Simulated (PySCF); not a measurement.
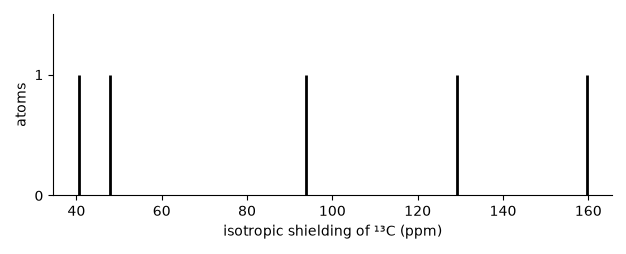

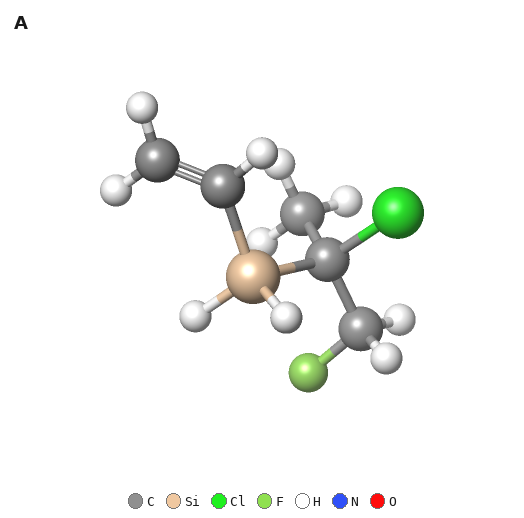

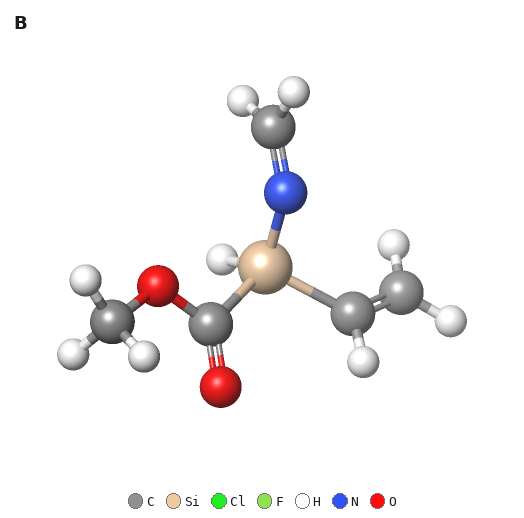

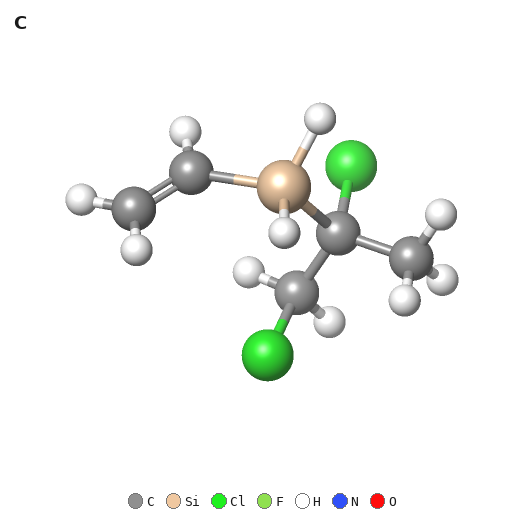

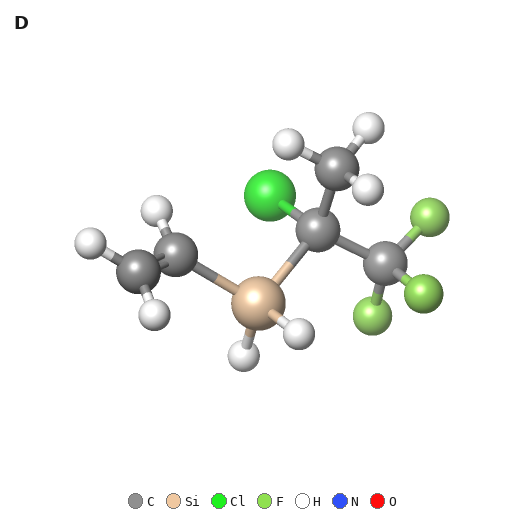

The sticks are computed shieldings of one of the molecules, for one fixed geometry (GFN2-xTB) with near-equal lines merged to their mean. Low shielding means a high chemical shift. Method: GIAO PBE0/pcSseg-1 NMR shielding, non-relativistic, gas phase (PySCF 2.14.0).

> Which molecule gives this pattern?

A, `C=C[SiH2][C@@](C)(Cl)CF`. Its 5 C atoms give lines at 40.5, 47.8, 93.9, 129.3, 159.6 ppm.

The geometry is semi-empirical. Around Si such bond lengths and angles can be off by a tenth of an ångström or more and by several degrees, and values that hang on the shape move with them.

Time and hardware: 4 timed runs behind this (PBE0/pcSseg-1 NMR shielding; inputs of 18 atoms) took 33 to 45 s of wall time each, on one thread of Arm Neoverse V1 or Arm Neoverse V2. The hosts were shared with other jobs.
